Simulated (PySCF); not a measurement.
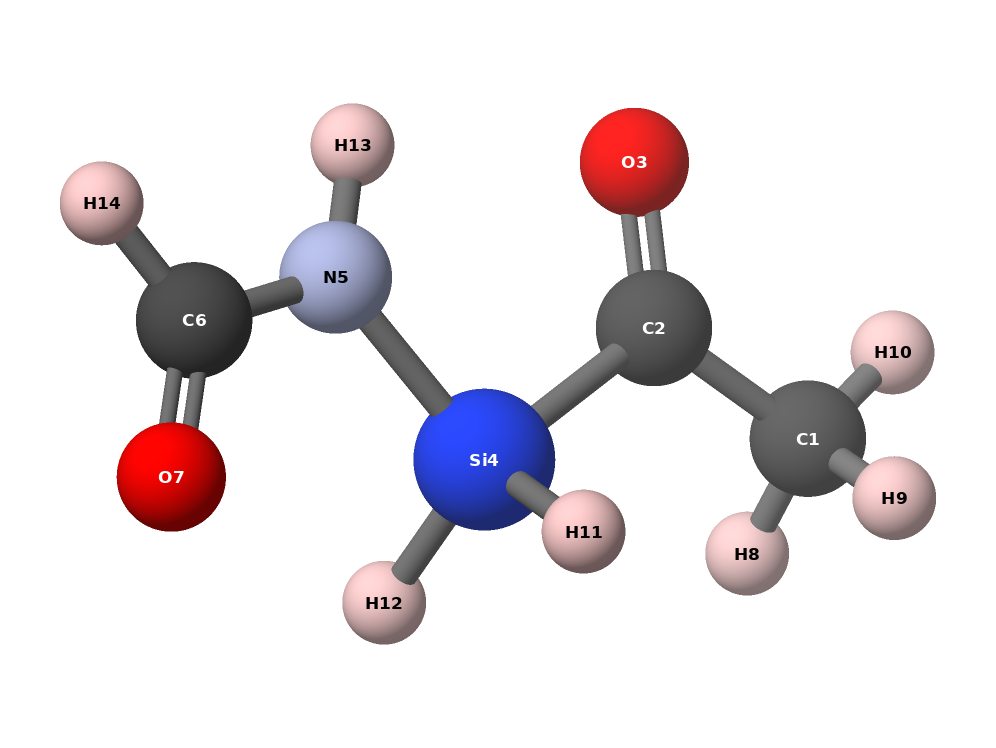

The geometry was computed by an optimisation with GFN2-xTB. No frequency run is at hand to confirm it as a minimum. Properties computed with B3LYP/pcJ-1 indirect spin-spin coupling, non-relativistic, gas phase (PySCF 2.14.0). Isotopes: 13C, 1H, 15N, 17O, 29Si.

Give the spin–spin coupling constants of these pairs, with the number of bonds between them: Si4/H12, C1/Si4, O3/Si4, N5/H14, Si4/H14, Si4/O7.

```
    pair  bonds apart  J (Hz)
Si4, H12            1  −248.4
 C1, Si4            2   −29.0
 O3, Si4            2     5.0
 N5, H14            2   −16.2
Si4, H14            3    −8.1
 Si4, O7            3     2.1
```

The geometry is semi-empirical. Around Si such bond lengths and angles can be off by a tenth of an ångström or more and by several degrees, and values that hang on the shape move with them.

The B3LYP/pcJ-1 indirect spin-spin coupling run behind this (14 atoms in its input) took 1.8 min of wall time on one thread of Arm Neoverse N1, with a peak memory of 1 GiB. The host was shared, so the time is rough.
